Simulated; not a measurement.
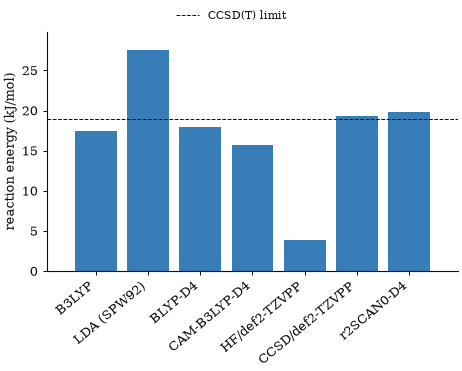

Electronic reaction energy of CH₇BFGeN (B[NH][GeH]([CH3])[F]) + CH₅BO₂ (BC(O)O) → CH₆B₂O₂ (BOC(B)O) + CH₆FGeN ([CH3][GeH]([NH2])[F]) (SMILES in brackets) at several levels (functionals in def2-TZVPP unless a basis is named), isolated molecules at PBE0-D4 triple-zeta geometries, minima by their frequencies, no zero-point or thermal terms. The line is frozen-core CCSD(T) at the basis limit (MP2 extrapolated from triple and quadruple zeta, plus CCSD(T) less MP2 in a smaller set). No dispersion term is added to B3LYP. The distance of CCSD/def2-TZVPP to the limit includes basis error.

### Which level comes closest to the line (CCSD(T) limit), and which misses most?

Closest CCSD/def2-TZVPP (19.4 kJ/mol), against 18.9 kJ/mol; farthest HF/def2-TZVPP (3.9 kJ/mol).

### Give the values.

```tsv
level	kJ/mol	less CCSD(T) limit
B3LYP	17.4	−1.5
LDA (SPW92)	27.6	8.7
BLYP-D4	17.9	−1.0
CAM-B3LYP-D4	15.8	−3.2
HF/def2-TZVPP	3.9	−15.0
CCSD/def2-TZVPP	19.4	0.4
r2SCAN0-D4	19.9	0.9
CCSD(T) limit	18.9	0.0
```

Note: no scalar relativity up to krypton; outer-core shells are correlated without core-valence functions, which makes the correlated values less sure; one conformer of each flexible molecule.
